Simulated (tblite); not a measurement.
**Geometry relaxation, with input and output: C3H11NOSi2**

- system: C3H11NOSi2
- method: GFN2-xTB geometry optimisation, gas phase (tblite 0.8.0)

It belongs to a series of runs on one base structure; here: H on C replaced by CH2OH.

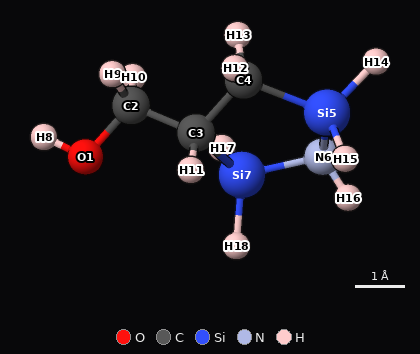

Figure 1. The starting structure (ball-and-stick view, seen at a tilt; atoms are numbered from 1 in the order of the input).

## Summary

```tsv
quantity	value
outcome	converged
total energy	−612.5753 eV
hardware	1 CPU thread, shared host
wall time	0.71 s
peak memory	0.18 GiB
```

## Input
```
{"job": {"kind": "relax", "xc": "GFN2-xTB", "basis": "xTB"}, "charge": 0, "multiplicity": 1}
O      2.710500    -1.099800    -0.174600
C      1.924800    -0.059400     0.414200
C      0.604800     0.048100    -0.301100
C     -0.160600     1.349900     0.071400
Si    -1.979500     0.993100    -0.260300
N     -2.216000    -0.654400     0.122000
Si    -0.648700    -1.365100     0.064800
H      3.565800    -1.112300     0.290600
H      2.501000     0.865500     0.327900
H      1.802600    -0.287800     1.493800
H      0.759100     0.026800    -1.392000
H      0.210400     2.198800    -0.484000
H     -0.043100     1.567200     1.157400
H     -2.884100     1.829200     0.540800
H     -2.269400     1.131600    -1.710700
H     -2.806800    -1.087000    -0.563500
H     -0.398300    -1.956300     1.404800
H     -0.681400    -2.381800    -1.013100
```

The first line tells a small driver script what to run in tblite; the rest is the geometry in Å.

Launch command:
```bash
OMP_NUM_THREADS=1 python <driver script> task.json out
```

## What the program printed
```
step      E/eV     max force
  0    -612.02166    2.008
  1    -612.14541    0.866
  2    -612.19800    0.761
  3    -612.24096    0.740
  4    -612.29779    0.630
  5    -612.34141    0.503
  6    -612.37795    0.370
  7    -612.40721    0.357
  8    -612.43862    0.460
  9    -612.46572    0.481
 10    -612.48349    0.385
 11    -612.49323    0.936
 12    -612.50840    0.289
 13    -612.51690    0.258
 14    -612.52409    0.303
 15    -612.52717    0.174
 16    -612.53022    0.118
 17    -612.53223    0.125
 18    -612.53403    0.171
 19    -612.53557    0.149
 20    -612.53693    0.079
 21    -612.53793    0.090
 22    -612.53877    0.078
 23    -612.53959    0.087
 24    -612.54033    0.069
 25    -612.54102    0.059
 26    -612.54175    0.067
 27    -612.54249    0.058
 28    -612.54322    0.064
 29    -612.54397    0.087
 30    -612.54484    0.097
 31    -612.54592    0.090
 32    -612.54713    0.086
 33    -612.54826    0.081
 34    -612.54919    0.074
 35    -612.55003    0.082
 36    -612.55098    0.081
 37    -612.55225    0.101
 38    -612.55407    0.119
 39    -612.55661    0.154
 40    -612.55964    0.147
 41    -612.56256    0.107
 42    -612.56483    0.103
 43    -612.56646    0.099
 44    -612.56750    0.096
 45    -612.56842    0.142
 46    -612.56958    0.083
 47    -612.57076    0.059
 48    -612.57136    0.047
 49    -612.57193    0.047
 50    -612.57229    0.034
 51    -612.57255    0.031
 52    -612.57274    0.028
 53    -612.57292    0.028
 54    -612.57305    0.023
 55    -612.57314    0.020
 56    -612.57321    0.017
 57    -612.57327    0.021
 58    -612.57335    0.026
 59    -612.57347    0.026
 60    -612.57361    0.031
 61    -612.57372    0.025
 62    -612.57379    0.021
 63    -612.57384    0.018
 64    -612.57390    0.016
 65    -612.57395    0.020
 66    -612.57401    0.020
 67    -612.57407    0.019
 68    -612.57414    0.023
 69    -612.57423    0.018
 70    -612.57431    0.023
 71    -612.57436    0.022
 72    -612.57441    0.021
 73    -612.57449    0.023
 74    -612.57461    0.025
 75    -612.57474    0.029
 76    -612.57484    0.022
 77    -612.57489    0.016
 78    -612.57495    0.017
 79    -612.57501    0.016
 80    -612.57508    0.018
 81    -612.57513    0.016
 82    -612.57517    0.016
 83    -612.57522    0.017
 84    -612.57528    0.016
 85    -612.57531    0.013
 86    -612.57533    0.009
```

## Trajectory as extended XYZ (Å, eV, eV/Å), 6 of the 87 frames kept, from step=0 to step=86
```
18
Properties=species:S:1:pos:R:3:forces:R:3 step=0 energy=-612.02166
O     2.7105   -1.0998   -0.1746    0.1130   0.1480   0.3690
C     1.9248   -0.0594    0.4142    0.7350  -0.5200   0.0510
C     0.6048    0.0481   -0.3011   -1.1390   0.0720   0.0800
C    -0.1606    1.3499    0.0714    0.2090  -0.5800   0.5500
Si   -1.9795    0.9931   -0.2603   -0.8150   1.7190  -0.6420
N    -2.2160   -0.6544    0.1220    0.0050  -0.3390  -0.1790
Si   -0.6487   -1.3651    0.0648    1.2660  -1.4370   0.3410
H     3.5658   -1.1123    0.2906   -0.4140  -0.1000  -0.2940
H     2.5010    0.8655    0.3279   -0.0460   0.3650   0.0180
H     1.8026   -0.2878    1.4938   -0.1960   0.1650  -0.3000
H     0.7591    0.0268   -1.3920    0.2690   0.2060   0.3250
H     0.2104    2.1988   -0.4840    0.1840   0.2360  -0.0010
H    -0.0431    1.5672    1.1574    0.1310  -0.1340  -0.6650
H    -2.8841    1.8292    0.5408    0.0710  -0.1130  -0.0350
H    -2.2694    1.1316   -1.7107    0.0500   0.1990   0.1990
H    -2.8068   -1.0870   -0.5635   -0.4850  -0.1990   0.2480
H    -0.3983   -1.9563    1.4048   -0.0890   0.1530  -0.3120
H    -0.6814   -2.3818   -1.0131    0.1500   0.1590   0.2460
18
Properties=species:S:1:pos:R:3:forces:R:3 step=17 energy=-612.53223
O     2.6277   -1.1175   -0.1509    0.0220  -0.0150   0.0200
C     1.9108   -0.0447    0.4207   -0.0080  -0.0080  -0.0010
C     0.5657    0.0316   -0.2799   -0.0240  -0.0260  -0.0650
C    -0.1792    1.3202    0.0665   -0.0290   0.0180   0.0050
Si   -2.0106    1.0939   -0.3790   -0.0390   0.0290  -0.0250
N    -2.0577   -0.6248   -0.1643    0.1040   0.0620   0.0310
Si   -0.5551   -1.4748    0.0361   -0.0100  -0.0650   0.0340
H     3.5018   -1.1634    0.2479    0.0290  -0.0260   0.0290
H     2.4568    0.9047    0.2969    0.0630  -0.0300  -0.0600
H     1.7743   -0.2075    1.4999   -0.0200  -0.0060   0.0270
H     0.7842    0.0412   -1.3499    0.0380   0.0390  -0.0890
H     0.2839    2.1698   -0.4358   -0.0140   0.0370  -0.0100
H    -0.0794    1.5075    1.1370   -0.0410  -0.0050   0.0370
H    -2.9127    1.7963    0.5366   -0.0320  -0.0340   0.0570
H    -2.3361    1.4727   -1.7612    0.0340  -0.0130  -0.0070
H    -2.9252   -1.1267   -0.1809   -0.0750  -0.0320  -0.0040
H    -0.4062   -2.0153    1.3944   -0.0300   0.0240   0.0210
H    -0.4519   -2.5568   -0.9458    0.0330   0.0500  -0.0020
18
Properties=species:S:1:pos:R:3:forces:R:3 step=34 energy=-612.54919
O     2.5792   -1.1898   -0.0842   -0.0100  -0.0480  -0.0190
C     1.9129   -0.0381    0.3894    0.0390  -0.0200  -0.0080
C     0.5718    0.0550   -0.3193    0.0160  -0.0220   0.0230
C    -0.1837    1.3255    0.0724   -0.0050   0.0120   0.0180
Si   -2.0156    1.0895   -0.3690   -0.0340  -0.0120  -0.0130
N    -2.0456   -0.6309   -0.1753    0.0210   0.0100   0.0040
Si   -0.5315   -1.4594    0.0216   -0.0310  -0.0200   0.0140
H     3.4561   -1.2375    0.3107   -0.0290  -0.0090   0.0200
H     2.5208    0.8599    0.1979    0.0060   0.0260  -0.0260
H     1.7568   -0.1139    1.4767    0.0000   0.0320  -0.0020
H     0.7804    0.0837   -1.3930    0.0110   0.0280   0.0150
H     0.2687    2.2039   -0.3889   -0.0080   0.0100  -0.0380
H    -0.0834    1.4637    1.1502   -0.0460   0.0210   0.0490
H    -2.9544    1.7214    0.5605    0.0050   0.0300   0.0320
H    -2.3218    1.4852   -1.7487   -0.0020   0.0130  -0.0310
H    -2.9134   -1.1358   -0.1502    0.0160   0.0000  -0.0320
H    -0.4318   -1.9499    1.4035    0.0540  -0.0360  -0.0350
H    -0.3743   -2.5261   -0.9659   -0.0050  -0.0140   0.0290
18
Properties=species:S:1:pos:R:3:forces:R:3 step=52 energy=-612.57274
O     2.3803   -1.3210    0.0706    0.0080   0.0100  -0.0110
C     1.9349   -0.0034    0.3248    0.0020   0.0040   0.0040
C     0.5748    0.1285   -0.3360    0.0120  -0.0230   0.0090
C    -0.2118    1.3565    0.1177    0.0090  -0.0090  -0.0020
Si   -2.0315    1.0702   -0.3453   -0.0080  -0.0140   0.0040
N    -1.9981   -0.6548   -0.2012    0.0120  -0.0010   0.0060
Si   -0.4561   -1.4383    0.0008   -0.0180  -0.0010   0.0040
H     3.2340   -1.4602    0.4936   -0.0060  -0.0160   0.0100
H     2.6575    0.7299   -0.0646    0.0050   0.0020  -0.0160
H     1.8411    0.1606    1.4088   -0.0170  -0.0030   0.0030
H     0.7368    0.1993   -1.4152    0.0080  -0.0060   0.0070
H     0.2075    2.2697   -0.3067    0.0070   0.0030   0.0010
H    -0.1284    1.4476    1.2025    0.0070   0.0260   0.0060
H    -2.9803    1.6612    0.6023   -0.0110   0.0030   0.0100
H    -2.3339    1.5007   -1.7162   -0.0200   0.0050  -0.0150
H    -2.8449   -1.1932   -0.2405    0.0080  -0.0080   0.0030
H    -0.3030   -1.9391    1.3734   -0.0100   0.0080  -0.0250
H    -0.2876   -2.5081   -0.9805    0.0110   0.0200   0.0030
18
Properties=species:S:1:pos:R:3:forces:R:3 step=69 energy=-612.57423
O     2.3699   -1.3244    0.0727   -0.0030  -0.0170   0.0000
C     1.9399   -0.0005    0.3224   -0.0110  -0.0100   0.0010
C     0.5787    0.1349   -0.3355    0.0000  -0.0080  -0.0030
C    -0.2107    1.3636    0.1114   -0.0040   0.0060  -0.0050
Si   -2.0343    1.0681   -0.3377   -0.0170  -0.0060   0.0020
N    -1.9920   -0.6573   -0.2012    0.0090   0.0100   0.0000
Si   -0.4473   -1.4356   -0.0046   -0.0150   0.0010   0.0000
H     3.1956   -1.4930    0.5383    0.0040   0.0050   0.0030
H     2.6693    0.7211   -0.0767   -0.0010   0.0070   0.0050
H     1.8500    0.1697    1.4052   -0.0100   0.0090   0.0020
H     0.7399    0.2018   -1.4148    0.0100   0.0040  -0.0050
H     0.2006    2.2738   -0.3267    0.0090   0.0090  -0.0050
H    -0.1207    1.4719    1.1942    0.0070   0.0030   0.0030
H    -2.9799    1.6501    0.6206    0.0070  -0.0030   0.0050
H    -2.3644    1.4995   -1.7032    0.0040   0.0020   0.0030
H    -2.8374   -1.1976   -0.2415    0.0080  -0.0150   0.0030
H    -0.3062   -1.9495    1.3632    0.0070   0.0040  -0.0080
H    -0.2598   -2.4903   -0.9976   -0.0040  -0.0010  -0.0010
18
Properties=species:S:1:pos:R:3:forces:R:3 step=86 energy=-612.57533
O     2.3615   -1.3280    0.0893    0.0010  -0.0010   0.0060
C     1.9312   -0.0031    0.3330    0.0030   0.0000   0.0000
C     0.5828    0.1367   -0.3487    0.0020   0.0030   0.0010
C    -0.2065    1.3702    0.0867   -0.0010   0.0050  -0.0010
Si   -2.0377    1.0663   -0.3247   -0.0060  -0.0010  -0.0010
N    -1.9877   -0.6593   -0.1984    0.0000   0.0000  -0.0040
Si   -0.4409   -1.4362   -0.0224    0.0010   0.0060   0.0000
H     3.1745   -1.5007    0.5752    0.0070  -0.0030   0.0020
H     2.6709    0.7173   -0.0492   -0.0010   0.0020  -0.0010
H     1.8187    0.1666    1.4139    0.0040  -0.0020  -0.0010
H     0.7621    0.2034   -1.4252    0.0030  -0.0080   0.0000
H     0.1961    2.2729   -0.3750    0.0000   0.0060  -0.0010
H    -0.0991    1.5016    1.1655    0.0040  -0.0070   0.0020
H    -2.9599    1.6397    0.6609   -0.0030   0.0010   0.0030
H    -2.3981    1.5062   -1.6793   -0.0050  -0.0010  -0.0030
H    -2.8299   -1.2050   -0.2294   -0.0060   0.0000   0.0000
H    -0.2874   -1.9582    1.3407    0.0020  -0.0020  -0.0060
H    -0.2594   -2.4842   -1.0243   -0.0030   0.0040   0.0040
```

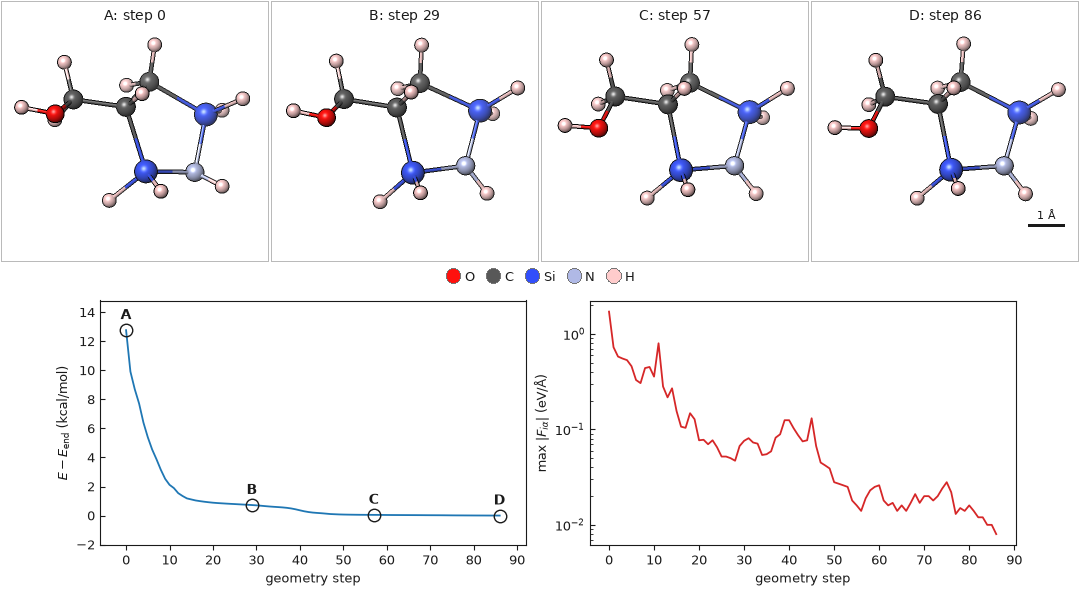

Figure 2. Frames of the relaxation (ball-and-stick view, seen at a tilt) above the curves, on which the letters mark them (steps are counted from 0).

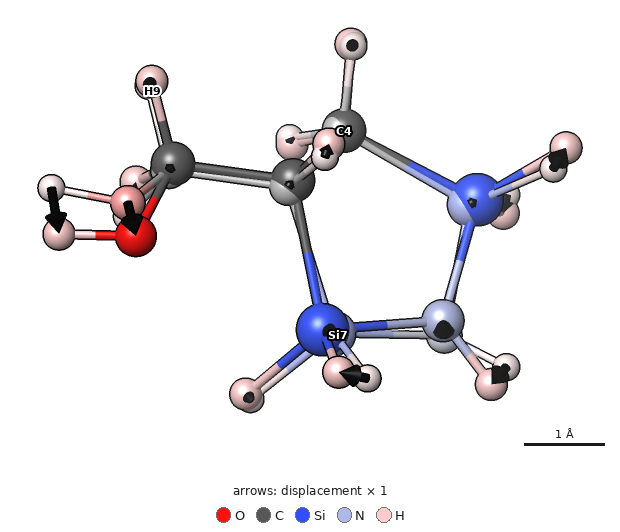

Figure 3. Start (faint) and end (solid) with the displacements as black arrows, at true length (ball-and-stick view, seen at a tilt). The two geometries are laid on each other by the best rigid fit. Over 86 geometry steps the energy falls by 12.8 kcal/mol. The largest force component goes from 1.7 to 0.008 eV/Å. The atom that moves furthest after the best rigid fit is H8 (0.62 Å). By element the largest moves are H 0.62 Å, O 0.49 Å, N 0.39 Å, Si 0.24 Å, C 0.10 Å. Among the contacts that change: C3–C4 1.555 → 1.528 Å, Si5–N6 1.708 → 1.731 Å, C4–H13 1.114 → 1.092 Å, Si7–H18 1.482 → 1.461 Å. Among the angles that change: Si5–N6–Si7 105.3° → 118.6°, C3–Si7–N6 107.2° → 95.3°, Si5–N6–H16 110.2° → 121.0°. (Atoms are counted from 1 in the order of the input.)

Hardware: one thread of Arm Neoverse V1. The machine was shared with other jobs.
